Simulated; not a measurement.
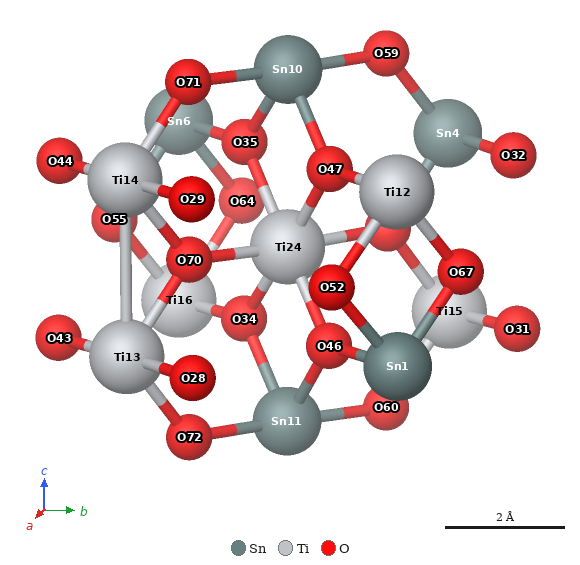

Starting structure of a crystal of Sn11Ti13O48 (a generated structure, set up in P1). A ball-and-stick model of the atoms within 4.2 Å of the atom that moves most (axes of the cell of the calculation), seen slightly off an axis.

Level of theory: DFT, PBEsol, PAW, plane waves.

Settings: plane-wave cutoff 420 eV; k-point mesh 1 × 1 × 1; mesh shifted by (0.5, 0.5, 0.5); no spin polarisation; cell relaxed at fixed alpha, beta, gamma; force threshold 0.03 eV/Å; at most 80 steps.

```
Sn Ti O
1.0
     9.33914    0.00000    0.00000
     0.00000    9.33914    0.00000
     0.00000    0.00000    9.17728
Sn Ti O
11 13 48
Direct
  0.00287 0.00327 0.00247
  0.99677 0.00115 0.66866
  0.00095 0.49881 0.66869
  0.50410 0.99879 0.33519
  0.50078 0.99985 0.66560
  0.49823 0.50086 0.33722
  0.50493 0.49963 0.66677
  0.25060 0.75329 0.16553
  0.74545 0.25228 0.83293
  0.74778 0.75105 0.49741
  0.74689 0.74911 0.83388
  0.99891 0.00082 0.33059
  0.99453 0.50145 0.99842
  0.00051 0.49925 0.33263
  0.50311 0.00122 0.99982
  0.50260 0.50175 0.99958
  0.25639 0.24613 0.16434
  0.25186 0.24710 0.49720
  0.24769 0.24888 0.83397
  0.25016 0.74898 0.49806
  0.24895 0.74666 0.83602
  0.74687 0.25054 0.16737
  0.75291 0.25191 0.50242
  0.75468 0.75167 0.16447
  0.14929 0.14823 0.00111
  0.15429 0.14914 0.33642
  0.15414 0.15538 0.67085
  0.15285 0.65395 0.99826
  0.15049 0.65164 0.33470
  0.15018 0.65241 0.66364
  0.65149 0.15542 0.00457
  0.65161 0.14855 0.33145
  0.65048 0.15390 0.66724
  0.65078 0.65105 0.00266
  0.64968 0.65163 0.33567
  0.65512 0.65508 0.66712
  0.34250 0.34453 0.00128
  0.34492 0.34680 0.33343
  0.34598 0.34565 0.66652
  0.34610 0.84597 0.99663
  0.34624 0.85195 0.33502
  0.35095 0.85093 0.67119
  0.84785 0.34695 0.99608
  0.84758 0.34880 0.32981
  0.84474 0.34816 0.66888
  0.84499 0.84576 0.00107
  0.84644 0.84722 0.33491
  0.84768 0.85098 0.66574
  0.09861 0.40636 0.16346
  0.09783 0.40051 0.49959
  0.09682 0.39975 0.83167
  0.09804 0.89992 0.16754
  0.09613 0.90638 0.49983
  0.09643 0.90238 0.83375
  0.59892 0.40167 0.16834
  0.59668 0.39924 0.49941
  0.59759 0.39889 0.83693
  0.59816 0.90615 0.17197
  0.59820 0.90323 0.50192
  0.59765 0.90286 0.83430
  0.40421 0.09585 0.16697
  0.40159 0.09666 0.49889
  0.40105 0.09390 0.82984
  0.40257 0.59862 0.16973
  0.40080 0.59947 0.49896
  0.40048 0.59902 0.83409
  0.90343 0.10025 0.16400
  0.90207 0.09670 0.49909
  0.90492 0.09659 0.83516
  0.90163 0.59876 0.16541
  0.90152 0.59673 0.50049
  0.90585 0.59937 0.83146
```

**What does the optimiser find from here?**

The largest moves relative to the cell, 0.16 Å, are those of Ti24 and O72. Ti24 goes along [−2 2 1]. Largest moves by element: Ti 0.16 Å, O 0.16 Å, Sn 0.11 Å. The drawn cell changes as follows: a 9.339 → 9.368 Å (+0.3 %), b 9.339 → 9.386 Å (+0.5 %), c 9.177 → 9.183 Å (+0.1 %); the volume changes by +0.9 %. Near-neighbour distances that change, for instance: Ti24–O70 1.981 → 2.226 Å, Ti13–Ti14 3.068 → 2.902 Å, Ti24–O58 2.055 → 1.890 Å, Ti24–O35 2.074 → 1.937 Å. Bond angles that change, for instance: Ti15–O58–Ti24 126.6° → 136.1°, O47–Ti24–O58 88.0° → 97.0°, Ti12–O47–Ti24 127.2° → 135.4°. The space group stays P1 (No. 1). The energy falls by 4.371 eV per cell of the calculation in 9 geometry steps. The largest force component goes from 2.6 to 0.0049 eV/Å. The pressure goes from 3.07 to 0.01 GPa.

After the run, drawn alike:

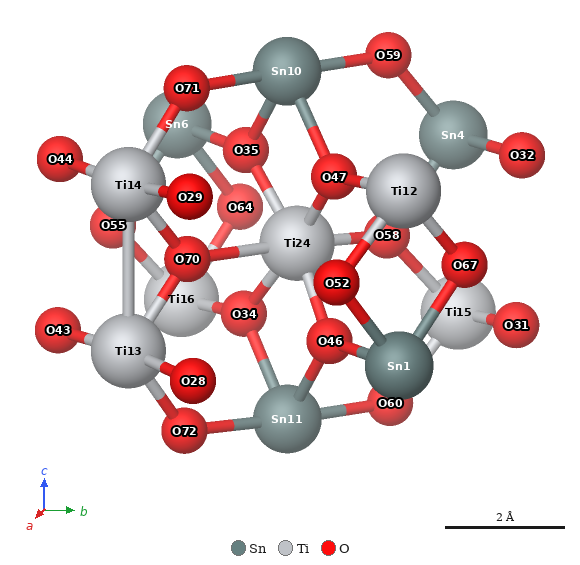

Run time: the run behind this (72 atoms in its input) took 65 s of wall time on 7 threads of Arm Neoverse V2. The host was shared, and the program was a development build.
